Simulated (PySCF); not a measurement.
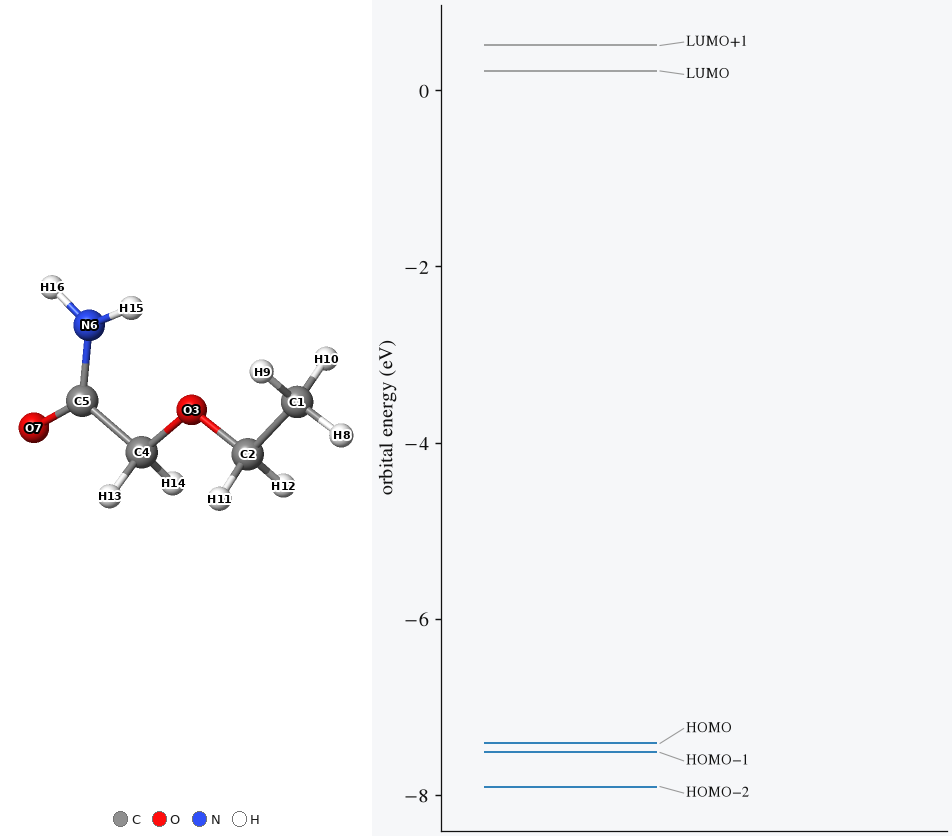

C₄H₉NO₂ (2-ethoxyacetamide), SMILES CCOCC(N)=O. Kohn-Sham orbital energies near the frontier, B3LYP/def2-SVPD (IEF-PCM acetone) with PySCF 2.14.0, at a PBE0-D3(BJ)/def2-SVP geometry (no frequency check); empty levels in grey, levels within 0.03 eV side by side.

Question: Where do the frontier orbitals lie?

Answer: HOMO at −7.41 eV, LUMO at 0.22 eV, 7.63 eV apart.

Question: How far below the HOMO does the next level lie?

Answer: 0.10 eV.

Question: List the levels with the atoms that carry most of them (a dash for levels above zero or within 0.03 eV of another, where shares mean little).

Answer:
| orbital | energy (eV) | Löwdin shares |
| --- | --- | --- |
| LUMO+1 | 0.51 | – |
| LUMO | 0.22 | – |
| HOMO | −7.41 | O3 45 %, O7 11 %, C2 9 % |
| HOMO−1 | −7.52 | O7 66 %, C5 12 %, C4 9 % |
| HOMO−2 | −7.91 | N6 40 %, O7 22 %, O3 11 % |

Known limits of this run: one conformer of a flexible molecule; empty levels above zero depend strongly on the basis.

Timing: the TDDFT B3LYP/def2-SVPD run behind this (16 atoms in its input) took 39 s on one thread (processor not recorded).
